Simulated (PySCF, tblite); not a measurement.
# C₃H₉AlF₂S: geometry, infrared bands and NMR shifts

Aim: predict the infrared bands and NMR shifts of C₃H₉AlF₂S (`C[S@@+]([AlH3-])CC(F)F`).

The runs use tblite 0.8.0 and PySCF 2.14.0, with density-fitted response routines of our own; the level of theory stands in each step. All values are computed, except where a source is named. Atoms count from 0, in the outputs and in this text.

## 1. The molecule as given

16 atoms, charge 0, multiplicity 1; geometry from: force field or distance geometry start.

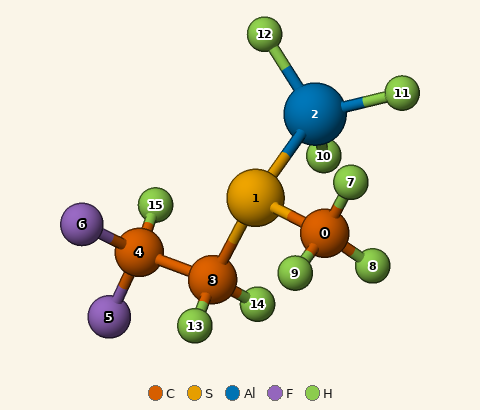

The starting geometry (carbon orange, sulfur amber, aluminium blue, fluorine purple, hydrogen green), atoms numbered.

## 2. Geometry optimisation with GFN2-xTB

Job settings and geometry (Å):

```
{"job": {"kind": "relax", "xc": "GFN2-xTB", "basis": "xTB"}, "charge": 0, "multiplicity": 1}
C     -1.086300     1.952900     0.148400
S     -0.164200     0.501700     0.536900
Al    -1.548500    -1.231300     0.800600
C      1.024300     0.180200    -0.756900
C      2.047200    -0.868300    -0.295900
F      2.923900    -1.120600    -1.341400
F      2.759300    -0.395800     0.784400
H     -1.817300     2.165900     0.964600
H     -1.633300     1.797100    -0.804400
H     -0.411000     2.818600     0.050200
H     -1.392900    -2.225500    -0.441200
H     -3.063400    -0.691300     0.853400
H     -1.216700    -1.996200     2.162600
H      1.551400     1.117700    -1.008600
H      0.483500    -0.183000    -1.646900
H      1.536400    -1.813300    -0.017200
```

Run with:

```
$ OMP_NUM_THREADS=1 python probes_run.py task.json out
```

One launch serves the whole session: the jobs run in the order shown.

Standard output:

```text
step      E/eV     max force
  0    -674.02780    3.765
  1    -674.38743    2.704
  2    -674.69089    1.092
  3    -674.76642    0.700
  4    -674.80979    0.356
  5    -674.82405    0.271
  6    -674.83571    0.266
  7    -674.84612    0.245
  8    -674.85314    0.179
  9    -674.85757    0.159
 10    -674.86266    0.222
 11    -674.87022    0.324
 12    -674.88030    0.384
 13    -674.89091    0.377
 14    -674.89907    0.269
 15    -674.90453    0.221
 16    -674.90923    0.243
 17    -674.91408    0.218
 18    -674.91852    0.181
 19    -674.92233    0.166
 20    -674.92629    0.186
 21    -674.93127    0.289
 22    -674.93749    0.311
 23    -674.94461    0.219
 24    -674.95142    0.263
 25    -674.95622    0.193
 26    -674.95911    0.133
 27    -674.96112    0.135
 28    -674.96267    0.109
 29    -674.96391    0.084
 30    -674.96511    0.098
 31    -674.96655    0.108
 32    -674.96816    0.117
 33    -674.96961    0.113
 34    -674.97082    0.105
 35    -674.97204    0.120
 36    -674.97353    0.104
 37    -674.97530    0.097
 38    -674.97730    0.123
 39    -674.97960    0.151
 40    -674.98225    0.140
 41    -674.98496    0.117
 42    -674.98735    0.130
 43    -674.98929    0.125
 44    -674.99108    0.144
 45    -674.99328    0.128
 46    -674.99599    0.131
 47    -674.99971    0.167
 48    -675.00444    0.186
 49    -675.00898    0.191
 50    -675.01146    0.119
 51    -675.01349    0.098
 52    -675.01509    0.098
 53    -675.01715    0.114
 54    -675.01943    0.117
 55    -675.02172    0.137
 56    -675.02475    0.121
 57    -675.02799    0.133
 58    -675.03111    0.142
 59    -675.03413    0.187
 60    -675.03644    0.212
 61    -675.03956    0.153
 62    -675.04229    0.132
 63    -675.04541    0.130
 64    -675.04760    0.146
 65    -675.05094    0.139
 66    -675.05479    0.180
 67    -675.05917    0.145
 68    -675.06192    0.119
 69    -675.06358    0.084
 70    -675.06464    0.089
 71    -675.06541    0.095
 72    -675.06605    0.079
 73    -675.06661    0.062
 74    -675.06709    0.059
 75    -675.06752    0.042
 76    -675.06789    0.045
 77    -675.06820    0.044
 78    -675.06850    0.048
 79    -675.06884    0.051
 80    -675.06927    0.047
 81    -675.06974    0.053
 82    -675.07019    0.046
 83    -675.07064    0.049
 84    -675.07116    0.050
 85    -675.07172    0.048
 86    -675.07225    0.054
 87    -675.07268    0.054
 88    -675.07303    0.042
 89    -675.07332    0.039
 90    -675.07358    0.038
 91    -675.07385    0.062
 92    -675.07422    0.081
 93    -675.07477    0.082
 94    -675.07540    0.053
 95    -675.07595    0.050
 96    -675.07637    0.049
 97    -675.07671    0.061
 98    -675.07711    0.066
 99    -675.07750    0.042
100    -675.07776    0.024
101    -675.07783    0.024
102    -675.07792    0.021
103    -675.07802    0.018
104    -675.07811    0.018
105    -675.07817    0.018
106    -675.07822    0.017
107    -675.07827    0.016
108    -675.07833    0.015
109    -675.07839    0.015
110    -675.07844    0.019
111    -675.07848    0.020
112    -675.07853    0.020
113    -675.07860    0.018
114    -675.07869    0.019
115    -675.07878    0.023
116    -675.07887    0.022
117    -675.07897    0.025
118    -675.07908    0.024
119    -675.07915    0.022
120    -675.07920    0.015
121    -675.07922    0.015
122    -675.07926    0.019
123    -675.07931    0.023
124    -675.07939    0.027
125    -675.07949    0.025
126    -675.07960    0.026
127    -675.07973    0.028
128    -675.07987    0.031
129    -675.08001    0.034
130    -675.08011    0.025
131    -675.08017    0.019
132    -675.08021    0.015
133    -675.08023    0.011
134    -675.08025    0.007
```

Along the way: (not every step is listed)

```
step  energy from step 0 (eV)  largest force (eV/Å)
   0                   0.0000                3.7655
   1                  -0.3596                2.7044
   2                  -0.6631                1.0916
   3                  -0.7386                0.7004
   4                  -0.7820                0.3559
   5                  -0.7963                0.2710
   6                  -0.8079                0.2663
   7                  -0.8183                0.2446
   8                  -0.8253                0.1793
  20                  -0.8985                0.1857
  32                  -0.9404                0.1174
  44                  -0.9633                0.1442
  56                  -0.9970                0.1214
  68                  -1.0341                0.1194
  80                  -1.0415                0.0470
  92                  -1.0464                0.0807
 104                  -1.0503                0.0176
 116                  -1.0511                0.0220
 128                  -1.0521                0.0306
 129                  -1.0522                0.0337
 130                  -1.0523                0.0251
 131                  -1.0524                0.0192
 132                  -1.0524                0.0148
 133                  -1.0524                0.0109
 134                  -1.0525                0.0073
```

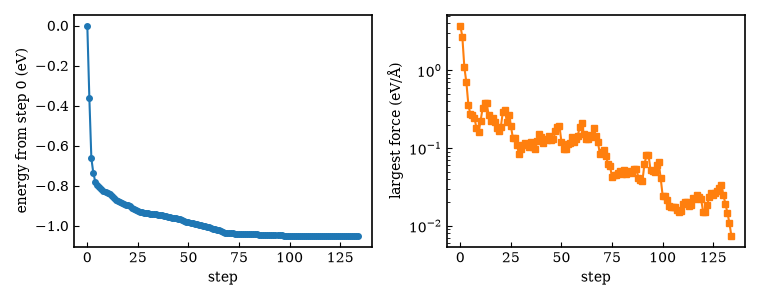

Energy and largest force along the relaxation.

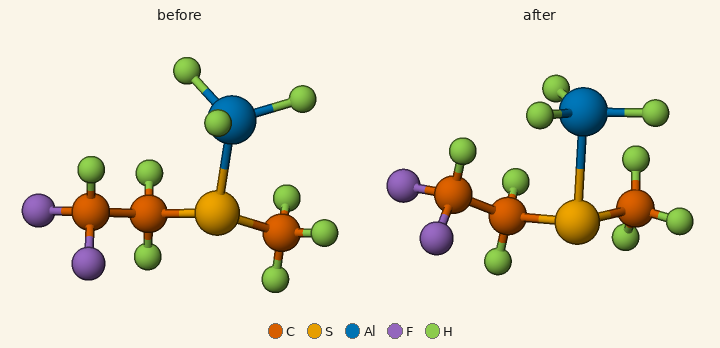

The geometry before (left) and after (right).

Distances of close pairs at the start and the end, largest changes first:

```
   bond  before (Å)  after (Å)  change (Å)
 S1–Al2       2.234      2.474      +0.240
  C0–S1       1.763      1.811      +0.048
Al2–H11       1.609      1.563      -0.046
  S1–C3       1.786      1.827      +0.041
Al2–H12       1.597      1.563      -0.034
  C4–F5       1.388      1.354      -0.033
  C0–H7       1.116      1.086      -0.030
  C4–F6       1.377      1.349      -0.028
```

The next job starts from the end point, and lists it.

## 3. Harmonic vibrations with GFN2-xTB

Job settings and geometry (Å):

```
{"job": {"kind": "ir", "xc": "GFN2-xTB", "basis": "xTB"}, "charge": 0, "multiplicity": 1}
C     -1.236612     1.736522    -0.030453
S     -0.001383     0.777063     0.882225
Al    -1.457317    -1.218575     0.746194
C      1.114757     0.353409    -0.500237
C      1.838010    -0.949389    -0.207772
F      2.579734    -1.305405    -1.283253
F      2.705219    -0.806439     0.815955
H     -1.841280     2.251188     0.710058
H     -1.865775     1.063422    -0.618975
H     -0.733075     2.459831    -0.663449
H     -1.309726    -1.314116    -0.825731
H     -2.707659    -0.471992     1.315078
H     -0.606755    -2.169665     1.648574
H      1.840688     1.158755    -0.624723
H      0.525040     0.221610    -1.407493
H      1.148535    -1.777274     0.032591
```

Standard output:

```text
mode    cm-1     km/mol
  1      44.0      1.79
  2      64.6      1.64
  3     106.4      0.46
  4     158.0      0.71
  5     174.2      0.32
  6     198.1      4.03
  7     231.7      1.77
  8     253.0      0.46
  9     279.2      5.02
 10     351.3      4.66
 11     441.2     16.12
 12     457.0      9.64
 13     517.5     13.45
 14     521.0     14.81
 15     721.4     30.77
 16     761.2    243.44
 17     764.7    197.16
 18     770.9    250.62
 19     786.9    514.51
 20     847.2      8.50
 21     942.7      2.40
 22     950.1      2.91
 23     978.7     27.74
 24    1034.7    176.64
 25    1100.6    104.91
 26    1137.2     49.84
 27    1203.1      1.50
 28    1249.7     18.62
 29    1278.4     29.33
 30    1312.6      2.05
 31    1399.2     13.00
 32    1412.3      7.79
 33    1431.2      8.67
 34    1611.3    240.95
 35    1694.5    152.58
 36    1709.5    371.41
 37    2850.1     28.27
 38    2932.5      3.49
 39    2982.9      0.19
 40    2989.5      1.56
 41    3046.5      1.06
 42    3055.1      1.84
```

Which atoms move in the most intense modes:

```
cm⁻¹  km/mol                                  atoms
 761   243.4            C3 32 %, H10 20 %, H11 14 %
 765   197.2  H12 40 %, H11 22 %, C3 13 %, H10 11 %
 771   250.6           H10 58 %, H11 15 %, H12 10 %
 787   514.5           H11 35 %, H12 26 %, H10 18 %
1035   176.6                       C4 55 %, F5 28 %
1611   240.9                               H10 96 %
1694   152.6                     H11 55 %, H12 43 %
1710   371.4                     H12 53 %, H11 42 %
```

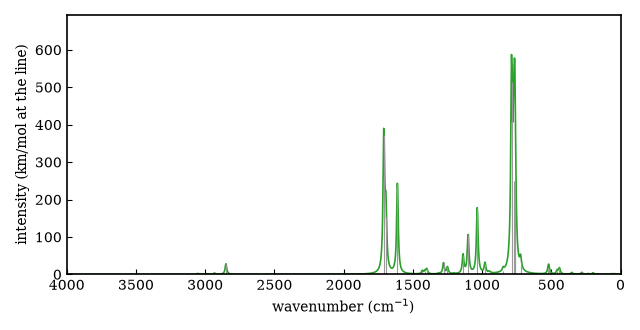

The infrared spectrum from these modes, unscaled. Lines are broadened to a width of 14 cm⁻¹ (Lorentzian).

## 4. Nuclear shieldings: PBE0/pcSseg-1

Same as in step 3 but for these lines:

```diff
@@ -1,2 +1,2 @@
-{"job": {"kind": "ir", "xc": "GFN2-xTB", "basis": "xTB"}, "charge": 0, "multiplicity": 1}
+{"job": {"kind": "nmr", "xc": "PBE0", "basis": "pcSseg-1"}, "charge": 0, "multiplicity": 1}
 C     -1.236612     1.736522    -0.030453
```

Level: GIAO PBE0/pcSseg-1 NMR shielding, non-relativistic, gas phase.

Standard output:

```text
coarse grid: 14264 points
cycle   1  E = -959.2377128409  dE =  5.625e-01  |g| = 6.745e-01  |ddm| = 3.404e+00
cycle   2  E = -959.1769780218  dE =  6.073e-02  |g| = 9.582e-01  |ddm| = 9.255e-01
cycle   3  E = -959.3178766421  dE = -1.409e-01  |g| = 5.896e-02  |ddm| = 5.365e-01
cycle   4  E = -959.3184818213  dE = -6.052e-04  |g| = 2.576e-02  |ddm| = 7.251e-02
cycle   5  E = -959.3186256894  dE = -1.439e-04  |g| = 7.383e-03  |ddm| = 2.629e-02
cycle   6  E = -959.3186389279  dE = -1.324e-05  |g| = 1.366e-03  |ddm| = 8.525e-03
cycle   7  E = -959.3186394246  dE = -4.968e-07  |g| = 2.763e-04  |ddm| = 1.864e-03
final grid: 128816 points
cycle   8  E = -959.3748408043  dE = -4.287e-05  |g| = 8.600e-03  |ddm| = 2.714e-02
cycle   9  E = -959.3748302580  dE =  1.055e-05  |g| = 1.133e-02  |ddm| = 1.398e-02
cycle  10  E = -959.3748571003  dE = -2.684e-05  |g| = 8.316e-04  |ddm| = 8.113e-03
cycle  11  E = -959.3748572163  dE = -1.160e-07  |g| = 2.353e-04  |ddm| = 8.282e-04
cycle  12  E = -959.3748572245  dE = -8.202e-09  |g| = 8.259e-05  |ddm| = 2.197e-04
cycle  13  E = -959.3748572262  dE = -1.693e-09  |g| = 1.450e-05  |ddm| = 9.375e-05
cycle  14  E = -959.3748572262  dE = -4.229e-11  |g| = 3.491e-06  |ddm| = 1.561e-05
converged SCF energy = -959.3748572262

GIAO shielding tensors (ppm)
atom      isotropic    diamagn.    paramagn.     s11        s22        s33       span
  0 C      158.596     253.106     -94.510    143.720    147.124    184.945     41.225
  1 S      606.910    1059.157    -452.247    457.673    577.497    785.560    327.887
  2 Al     407.062     795.329    -388.267    389.819    409.709    421.660     31.841
  3 C      137.625     255.956    -118.331    110.703    141.460    160.711     50.009
  4 C       66.628     244.204    -177.575     49.395     67.773     82.717     33.322
  5 F      301.204     468.863    -167.659    196.606    332.742    374.264    177.658
  6 F      310.218     471.533    -161.314    218.347    332.029    380.279    161.933
  7 H       29.299      29.688      -0.389     24.558     25.581     37.758     13.200
  8 H       28.930      30.909      -1.979     23.735     28.596     34.460     10.724
  9 H       29.587      30.234      -0.647     24.089     27.193     37.481     13.392
 10 H       27.791      30.561      -2.769     24.811     27.660     30.903      6.092
 11 H       27.677      29.900      -2.223     24.020     26.701     32.310      8.290
 12 H       27.254      29.487      -2.233     23.610     26.160     31.992      8.381
 13 H       28.282      30.457      -2.174     23.795     27.125     33.928     10.133
 14 H       29.306      32.944      -3.638     25.004     29.416     33.499      8.495
 15 H       24.741      29.195      -4.454     21.099     25.295     27.830      6.732
```

Wall time 68 s (1 thread of Intel Xeon at 2.50GHz, shared host); peak memory 0.82 GiB.

Shifts follow as δ = σ(reference) − σ, with reference shieldings (ppm) from runs at the same level and on the same kind of geometry: 1H TMS 31.72, 13C TMS 186.9, 19F CFCl3 170.9, 33S CS2 504, 27Al AlH4- 490.0. The references are single molecules in the gas phase, so shifts against H2O, NH3, PH3, H3PO4 or CFCl3 are not on the usual liquid scales and can be off by tens of ppm. Shifts against hydride references such as AlH4− lie on their own scale. Atoms listed in one row are averaged.

```
        atoms                              environment  σ (ppm)  δ (ppm)
           C4                     sp3 CH bonded to 2 F     66.6    120.3
           C3                      sp3 CH2 bonded to S    137.6     49.3
           C0                methyl carbon bonded to S    158.6     28.3
          H15      hydrogen on an sp3 CH bonded to 2 F    24.74     6.98
H10, H11, H12     hydrogen on an aluminium bonded to S    27.57     4.14
          H13       hydrogen on an sp3 CH2 bonded to S    28.28     3.43
   H7, H8, H9  hydrogen on a methyl carbon bonded to S    29.27     2.44
          H14       hydrogen on an sp3 CH2 bonded to S    29.31     2.41
           S1                 sulfur bonded to 2 C, Al      607     -103
          Al2               aluminium bonded to S, 3 H    407.1     82.9
           F5                  fluorine of a CF2 group    301.2   -130.3
           F6                  fluorine of a CF2 group    310.2   -139.3
```

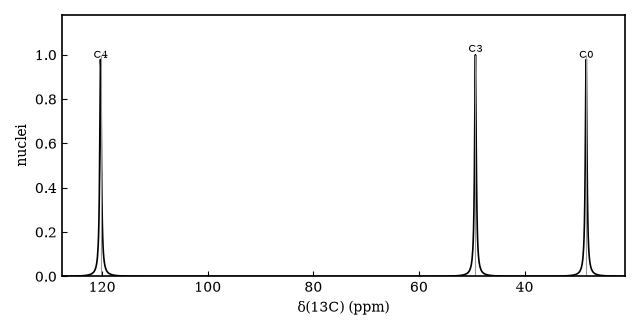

13C lines at the computed shifts, without couplings. Lines are broadened to a width of 0.37 ppm (Lorentzian).

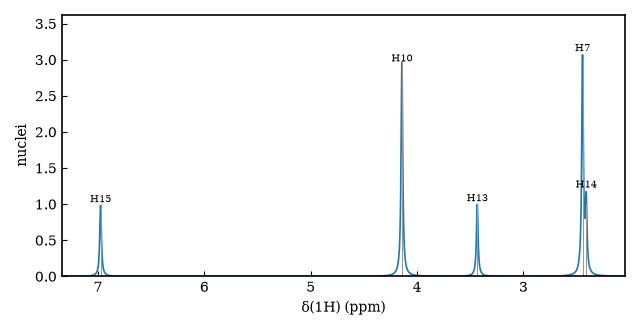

1H lines at the computed shifts, without couplings. Lines are broadened to a width of 0.02 ppm (Lorentzian).

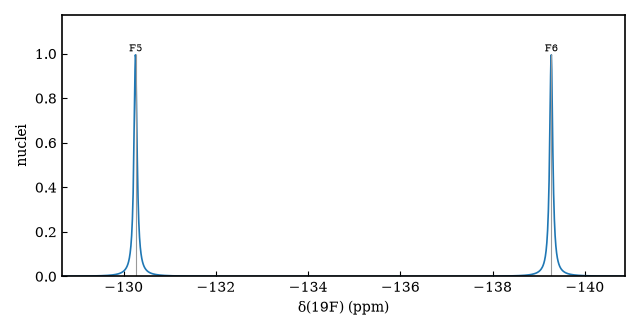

19F lines at the computed shifts, without couplings. Lines are broadened to a width of 0.08 ppm (Lorentzian).

Charges from the same density, by scheme (e):

```
atoms  Mulliken    IAO  Hirshfeld  ESP fit
   C0     -0.38  -0.49      -0.10    -0.31
   S1     -0.05   0.29       0.17    -0.04
  Al2      0.59   0.35       0.28     0.72
   C3     -0.37  -0.38      -0.08    -0.41
   C4      0.52   0.46       0.15     0.47
   F5     -0.30  -0.30      -0.10    -0.24
   F6     -0.29  -0.30      -0.10    -0.21
```

Mulliken charges:

C0 -0.38; S1 -0.05; Al2 0.59; C3 -0.37; C4 0.52; F5 -0.30; F6 -0.29; H7 0.18; H8 0.19; H9 0.16; H10 -0.27; H11 -0.25; H12 -0.24; H13 0.18; H14 0.19; H15 0.13

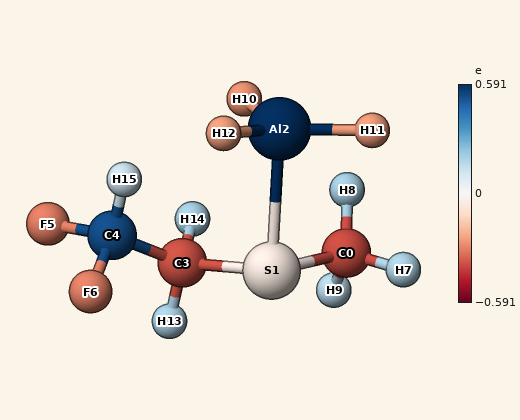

Mulliken charges, as colours on the atoms.

Mayer bond orders: C0–S1 0.97, S1–Al2 0.32, S1–C3 0.95, C3–C4 1.00, C4–F5 0.96, C4–F6 0.96.

## 5. Summary of results

```
                                                              quantity                             value
                             strongest single infrared mode (GFN2-xTB)              787 cm⁻¹, 515 km/mol
                                          zero-point energy (GFN2-xTB)                     66.8 kcal/mol
                                13C shifts against TMS (PBE0/pcSseg-1)             120.3, 49.3, 28.3 ppm
1H shifts against TMS (PBE0/pcSseg-1, means over atoms taken as alike)  6.98, 4.14, 3.43, 2.44, 2.41 ppm
                                33S shifts against CS2 (PBE0/pcSseg-1)                          -103 ppm
                             27Al shifts against AlH4- (PBE0/pcSseg-1)                          82.9 ppm
                              19F shifts against CFCl3 (PBE0/pcSseg-1)                -130.3, -139.3 ppm
```

**Reading.** The optimisation took 134 steps and gained 1.052 eV; among the close pairs (by a distance rule), S1–Al2 changed most, from 2.234 to 2.474 Å. All 42 modes are real, so the xTB geometry is a minimum. The strongest single mode, at 787 cm⁻¹, is carried by H11, H12, H10. GFN2-xTB is a fitted tight-binding method: band positions and strengths are rough. Its intensities can rank the bands wrongly. H15 (hydrogen on an sp3 CH bonded to 2 F) lies farthest downfield among hydrogen, at 6.98 ppm; its carbon carries F, an electronegative neighbour. At PBE0/pcSseg-1: Shielding is most anisotropic at S1 (span 328 ppm, paramagnetic term -452 ppm).
